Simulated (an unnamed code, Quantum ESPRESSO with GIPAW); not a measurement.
# ¹⁷O NMR of Na₃Li₃AlP₄O₁₀F₉ glass, atom by atom

The model of fluorophosphate glass has 30 atoms (Na₃Li₃AlP₄O₁₀F₉). It was melted and quenched by classical molecular dynamics and then relaxed with PBE. Each point is one O atom, with its shielding from a GIPAW calculation (PBE, Quantum ESPRESSO), turned into a shift against liquid water by a line through measured crystals, and its coupling from the field gradient by the unnamed code.

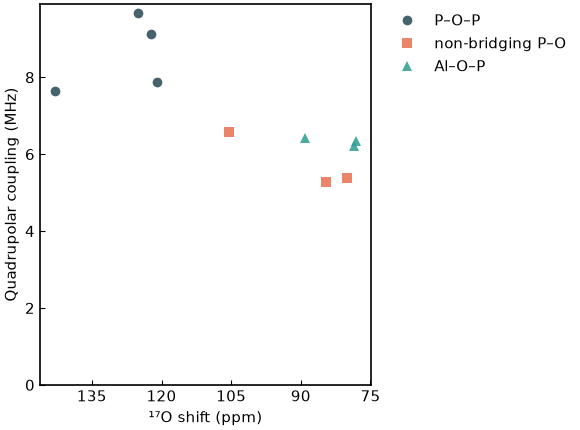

Oxygens in P–O–P bridges average 127.8 ppm and oxygens in Al–O–P bridges 81.9 ppm. The two don't overlap on this axis. Computed so, ¹⁷O couplings come out about 10 to 20 % above those measured in silica. The cell is small and was quenched fast, so it shows how the kinds of atom differ, not how many of each a real glass holds.

Wall times in the study that this comes from, which may hold more runs than are used here (PBE, Na3Li3AlP4O10F9, 30 atoms, k-mesh 2×2×2), on shared hosts:

| program | run | cutoff | hardware | wall time |
| --- | --- | --- | --- | --- |
| unnamed code | cell relaxation | 420 eV | 4 threads of Arm Neoverse V1 | 9.5 min |
| unnamed code | SCF and fields at the nuclei | 420 eV | 4 threads of Arm Neoverse V1 | 15 s |

Each time is that of one step. Some steps read the files of earlier runs, which need not all be listed here.

[This study's Quantum ESPRESSO runs used a patched development version (8.0dev).]
